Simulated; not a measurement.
# Run report: Ge, single-point calculation

Ge (slab, 6 atoms in the cell), set up with DFT, LDA, all-electron LAPW, scalar-relativistic.

It belongs to a series of runs on one base structure; here: no images along the normal, LAPW.

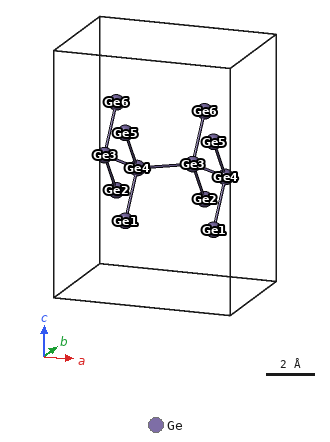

Fig. 1: The structure as given in the input (ball-and-stick view of the 2 × 1 repeat of the cell, with the vacuum cut short, seen slightly off an axis; atoms are numbered from 1 in the order of the input). Near neighbours in the crystal (not all of them lie inside the picture): Ge has 3 Ge at 2.39 to 2.42 Å; Ge has 4 Ge at 2.42 Å.

What the run reported:

| quantity | value |
| --- | --- |
| outcome | refused by the program |
| hardware | 2 threads of Intel Xeon (Sapphire Rapids), 64 GiB of memory available, shared host |

Diagnosis:

The program refused the input: “memory limit exceeded: the `scf loop` phase needs 4.33 GiB against the run's memory maximum of 4.00 GiB; largest carriers: full-potential basis 3.08 GiB, full-potential band sums 0.32 GiB, unmodelled-tail allowance 0.30 GiB, wavefunctions 0.26 GiB, density mixer 0.13 GiB …”

The input:
```yaml
crystal:
  lattice:
    - [3.9751430018, 0.0, 0.0]
    - [0.0, 5.6217011455, 0.0]
    - [0.0, 0.0, 19.9751]
  atoms:
    - { symbol: Ge, position: [0.75, 0.1187605026, 0.4032256546] }
    - { symbol: Ge, position: [0.25, 0.8812394974, 0.4032256546] }
    - { symbol: Ge, position: [0.25, 0.6230132001, 0.5000000002] }
    - { symbol: Ge, position: [0.75, 0.3769867999, 0.5000000002] }
    - { symbol: Ge, position: [0.75, 0.1187605026, 0.5967743452] }
    - { symbol: Ge, position: [0.25, 0.8812394974, 0.5967743452] }
  periodic: [true, true, false]
kpoints:
  mp_grid: { grid: [8, 6, 1] }
scf:
  occupations: { method: fermi_dirac, width: 0.02 }
hamiltonian:
  xc: lda
  pseudopotentials: { kind: all_electron, lapw: { basis_error: 0.001 } }
output:
  forces: true
  stress: true
  eigenvalues: true
```

Run as:
```bash
dft run input.yaml --threads 2 --pin off --max-ram 4096MiB --backend cpu --events-out ev --progress --plain --runs-dir out
```

Output:
```
Warning: crystal.periodic: the lattice vector that does not repeat stood 0.000° off the slab's normal, 19.975 Å along it as the deck builds it. The run solves the slab on a vector along the normal, 31.532 Å long, with every atom where it was (on the deck's vector they left 16.11 Å outside them, and the widest stretch free of ions among them is 1.93 Å). A fractional position that the run reports is one of the run's cell, which starts as this one, and not of the deck's: it goes into a deck with that cell's vectors. The slab on that cell runs as it stands in a deck that lists each atom with its symbol and moment, types crystal.periodic and leaves out crystal.checkpoint, crystal.saddle_side, crystal.structure_sha256, crystal.space_group, crystal.setting, crystal.reduce_to_primitive, crystal.supercell, crystal.defects and each atom's wyckoff. Where those keys changed the vectors of the plane, lay the indices of each lattice_plane and lattice_line anew on these rows. Along the normal they count this vector already. An outside_sphere can name other atoms there (type this run's as sites). In the order of the run's atom list the slab is: crystal.lattice: [[3.9751430018, 0.0, 0.0], [0.0, 5.6217011455, 0.0], [0.0, 0.0, 31.532308899208118]]; position: [0.75, 0.11876050259999998, 0.25543555338577617]; position: [0.24999999999999997, 0.8812394973999998, 0.25543555338577617]; position: [0.24999999999999997, 0.6230132001, 0.31674020560688604]; position: [0.75, 0.37698679989999995, 0.31674020560688604]; position: [0.75, 0.11876050259999998, 0.3780448574479075]; position: [0.24999999999999997, 0.8812394973999998, 0.3780448574479075];
crystal.periodic: the lattice vector that does not repeat stood 0.000° off the slab's normal, 19.975 Å along it as the deck builds it. The run solves the slab on a vector along the normal, 31.532 Å long, with every atom where it was (on the deck's vector they left 16.11 Å outside them, and the widest stretch free of ions among them is 1.93 Å). A fractional position that the run reports is one of the run's cell, which starts as this one, and not of the deck's: it goes into a deck with that cell's vectors. The slab on that cell runs as it stands in a deck that lists each atom with its symbol and moment, types crystal.periodic and leaves out crystal.checkpoint, crystal.saddle_side, crystal.structure_sha256, crystal.space_group, crystal.setting, crystal.reduce_to_primitive, crystal.supercell, crystal.defects and each atom's wyckoff. Where those keys changed the vectors of the plane, lay the indices of each lattice_plane and lattice_line anew on these rows. Along the normal they count this vector already. An outside_sphere can name other atoms there (type this run's as sites). In the order of the run's atom list the slab is: crystal.lattice: [[3.9751430018, 0.0, 0.0], [0.0, 5.6217011455, 0.0], [0.0, 0.0, 31.532308899208118]]; position: [0.75, 0.11876050259999998, 0.25543555338577617]; position: [0.24999999999999997, 0.8812394973999998, 0.25543555338577617]; position: [0.24999999999999997, 0.6230132001, 0.31674020560688604]; position: [0.75, 0.37698679989999995, 0.31674020560688604]; position: [0.75, 0.11876050259999998, 0.3780448574479075]; position: [0.24999999999999997, 0.8812394973999998, 0.3780448574479075];
LAPW: plane waves up to 9.388 Å⁻¹, error target 1.0e-3 eV per atom; small_component_spin mean_spin; Ge in spheres of 1.197 Å, 22 of its electrons in bands, Dirac shells [] (how accurate: hamiltonian.pseudopotentials.lapw.basis_error, Limitations)
Engine: dft, x86_64-unknown-linux-gnu
Pseudopotentials: kind: all_electron
Pseudopotential: Ge, LAPW, valence charge 22, lapw/all_electron/scalar/gaussian/Ge, Koelling and Harmon's equation, gaussian nucleus
Functional definition: SPW92
  exchange = slater_x
  correlation = pw_c
Error: memory limit exceeded: the `scf loop` phase needs 4.33 GiB against the run's memory maximum of 4.00 GiB; largest carriers: full-potential basis 3.08 GiB, full-potential band sums 0.32 GiB, unmodelled-tail allowance 0.30 GiB, wavefunctions 0.26 GiB, density mixer 0.13 GiB; a smaller basis.ecutwfc or, where none is typed, a larger hamiltonian.pseudopotentials.lapw.basis_error lowers the `full-potential` rows, and so do fewer k-points and bands; a spill directory would not be enough: with 20 of 20 wavefunction blocks spilled the largest phase would still need 4.09 GiB
with nothing else changed it takes a maximum of at least 4.34 GiB, with nothing to spare, and 4.77 GiB leaves up to a tenth: --max-ram 4.77GiB where that set the maximum, else more of the term that did, and with no share typed, where 4.77 GiB is over 0.88 of the host's memory or its container's limit, a share of 0.88 or more that holds the maximum too (--max-ram-frac F), where one does; The budget is ten elevenths of this run's memory maximum, which was set by `override`, `--max-ram`. Only more of that lifts it, as far as the next of its terms, where there is one: `probe`, the memory found free on the host or within its container's limit (plus what this process already holds); `hard-limit-fraction`, `--max-ram-frac`'s share of the host's memory or its container's limit, at most the whole. Or run on fewer --threads (every phase holds memory for each worker), or reduce the deck (k-points, bands, cutoff, basis.xc_grid; a resume cannot: its deck is fixed); --dry-run prints the memory plan (there is none under scf.eigensolver.kind: dense, nor of a phonons: deck that is refused for the q-mesh of its integrals; under relax.cell it leaves out what runs after the relaxation; the manual's page Python interface lists what else it leaves out, under The engine at run.memory_plan())
```

The run behind this (6 atoms in its input) lasted 0.3 s of wall time on 2 threads of Intel Xeon Platinum 8488C (Sapphire Rapids). The machine was shared with other jobs. The program was a development build.
